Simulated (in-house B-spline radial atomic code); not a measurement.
The vanadium ion V⁶⁺; electrons: [Ne] 3s2 3p5 (high spin). All runs are non-relativistic, spin-polarised and spherical, computed with an in-house B-spline radial code. Hartree-Fock is the average over the configuration. Wanted, and plotted below: the eigenvalue (eV) of the 3s down orbital by 5 methods.

The deepest is Hartree-Fock (−180.2) and the shallowest LDA (VWN5) (−165.5), a spread of 14.7 eV. In order (eV): Hartree-Fock (−180.2), TPSS (−166.5), BP86 (−165.9), PBE (−165.7), LDA (VWN5) (−165.5). On the whole, exact exchange removes self-interaction and deepens occupied levels.

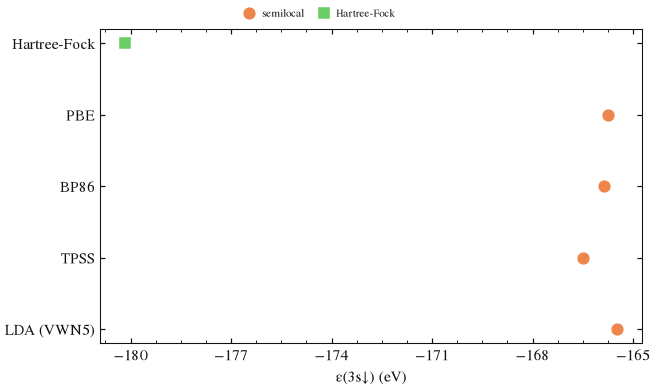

Timing: 5 timed runs behind this needed 0.09 to 0.29 s of wall time each (median 0.15 s), on one thread (processor not recorded).
